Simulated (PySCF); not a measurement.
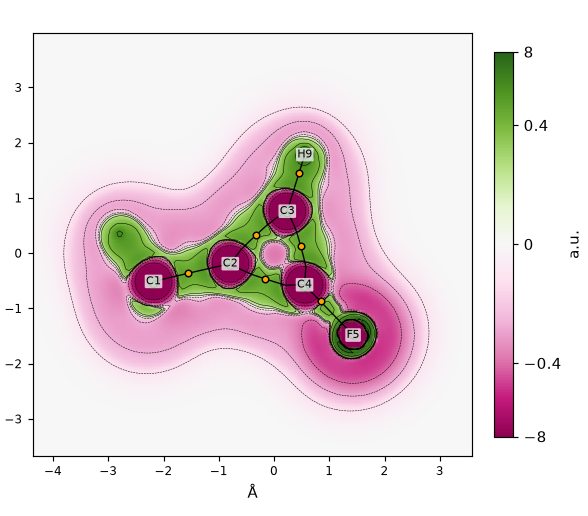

C4H4F, charge +1, SMILES `Cc1[cH+]c1F`. Negative Laplacian of the density (−∇²ρ) in the plane of C1, C2, C3, C4, F5 and H9 (green positive, pink negative, colour scale in a.u., logarithmic beyond ±0.04), with bond paths and bond critical points (dots).

Computed with PySCF, TPSS/def2-SVP, geometry: GFN2-xTB. No frequency check shows the geometry to be a minimum.

Cartesian coordinates (Å):

```
C1       1.9276   -0.4726    0.0058
C2       0.6349    0.1283    0.0022
C3      -0.1788    1.2708   -0.0004
C4      -0.7591    0.0325   -0.0003
F5      -1.8062   -0.6771    0.0002
H6       2.0871   -0.9822   -0.9533
H7       1.9786   -1.2727    0.7514
H8       2.7214    0.2573    0.1575
H9      -0.2781    2.3378   -0.0004
```

At which bond critical points in this plane is charge locally concentrated, and at which depleted?

Answer. Concentrated (∇²ρ < 0): C3–C4 (−0.63 a.u.); C2–C3 (−0.53 a.u.); C2–C4 (−0.54 a.u.); C3–H9 (−1.25 a.u.); C1–C2 (−0.73 a.u.). Depleted (∇²ρ > 0): C4–F5 (+0.53 a.u., H = −0.458). A positive Laplacian with clearly negative H marks a strongly polar covalent bond, whose critical point lies close to the core of the less electronegative atom.

Where along C3–H9 does the critical point lie?

Answer. 0.73 Å from C3 and 0.34 Å from H9.

Cost of the run: 22 s on 1 thread of Intel(R) Xeon(R) Platinum 8259CL CPU @ 2.50GHz (Skylake/Cascade Lake) (shared host), peak memory 0.42 GiB.
